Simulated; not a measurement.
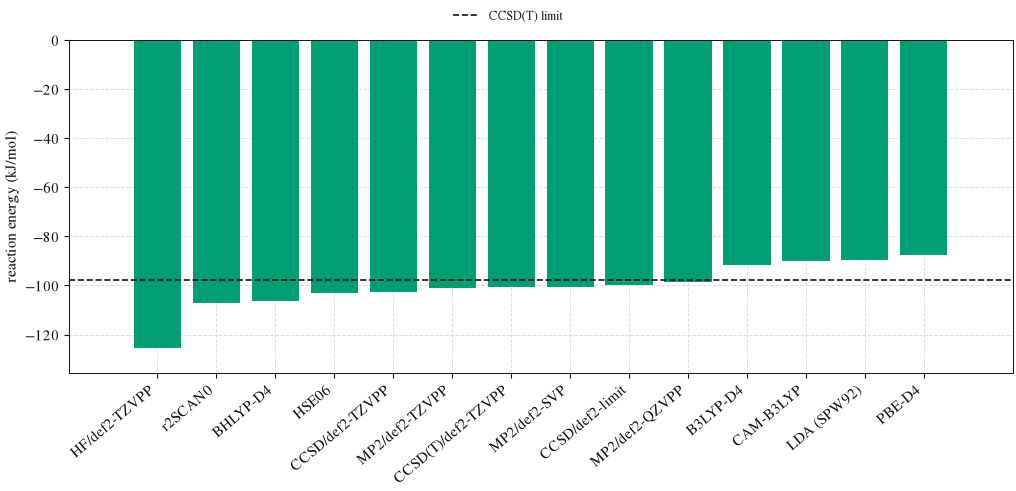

Electronic reaction energy of NaF ([F][Na]) + HBr (Br) → NaBr ([Na][Br]) + HF (F) (SMILES in brackets) at several levels (functionals in def2-TZVPP unless a basis is named), isolated molecules at PBE0-D4 triple-zeta geometries, minima by their frequencies, no zero-point or thermal terms. The line is frozen-core CCSD(T) at the basis limit (MP2 extrapolated from triple and quadruple zeta, plus CCSD(T) less MP2 in a smaller set). No dispersion term is added to r2SCAN0, HSE06 and CAM-B3LYP. The distance of CCSD/def2-TZVPP, MP2/def2-TZVPP, CCSD(T)/def2-TZVPP, MP2/def2-SVP and MP2/def2-QZVPP to the limit includes basis error.

What do zero-point energy and temperature add?

Answer. Zero-point change 7.4 kJ/mol; at 298.15 K and 1 bar the CCSD(T) limit plus thermal terms gives an enthalpy of reaction of −89.8 and a free energy of −89.5 kJ/mol (harmonic PBE0-D4 modes, ideal gas).

Give the values.

Answer.
| level | kJ/mol | less CCSD(T) limit |
| --- | --- | --- |
| HF/def2-TZVPP | −125.6 | −27.7 |
| r2SCAN0 | −107.2 | −9.3 |
| BHLYP-D4 | −106.4 | −8.6 |
| HSE06 | −103.0 | −5.1 |
| CCSD/def2-TZVPP | −102.5 | −4.6 |
| MP2/def2-TZVPP | −100.9 | −3.0 |
| CCSD(T)/def2-TZVPP | −100.7 | −2.8 |
| MP2/def2-SVP | −100.6 | −2.7 |
| CCSD/def2-limit | −99.8 | −1.9 |
| MP2/def2-QZVPP | −98.4 | −0.5 |
| B3LYP-D4 | −91.8 | 6.1 |
| CAM-B3LYP | −90.2 | 7.7 |
| LDA (SPW92) | −89.8 | 8.1 |
| PBE-D4 | −87.7 | 10.2 |
| CCSD(T) limit | −97.9 | 0.0 |

Known limits of this run: no scalar relativity up to krypton; outer-core shells are correlated without core-valence functions, which makes the correlated values less sure.
